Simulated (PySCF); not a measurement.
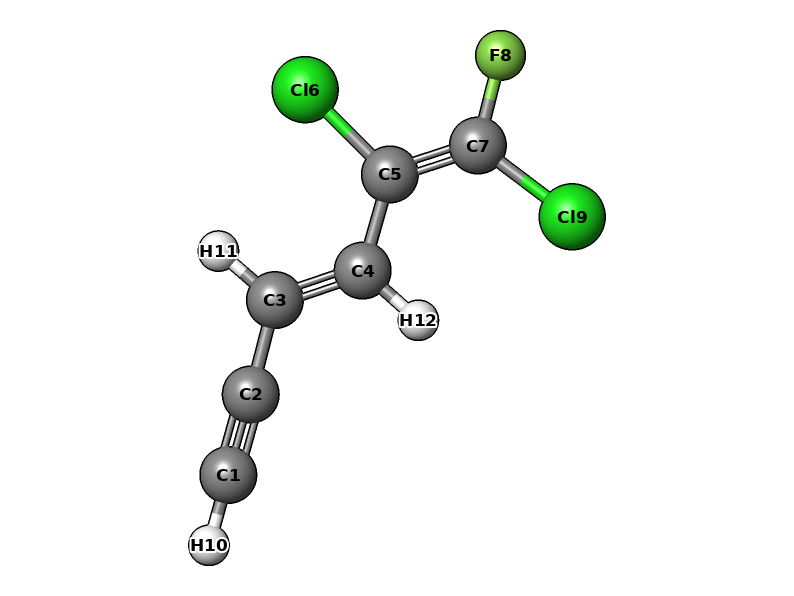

The geometry was computed by an optimisation with GFN2-xTB. No frequency run is at hand to confirm it as a minimum. Electric field gradients from the ground-state density, PBE0/pcSseg-1 (PySCF 2.14.0), non-relativistic apart from any core potentials.

Give the largest field-gradient component, the quadrupole coupling constant and the asymmetry for 35Cl at Cl6 (Q = −81.7 mb), 35Cl at Cl9 (Q = −81.7 mb).

```
atom  V_zz (a.u.)  e²qQ/h (MHz)     η
 Cl6        4.201         −80.7  0.07
 Cl9        4.095         −78.6  0.06
```

The PBE0/pcSseg-1 NMR shielding run behind this (12 atoms in its input) took 49 s of wall time on one thread (processor not recorded).
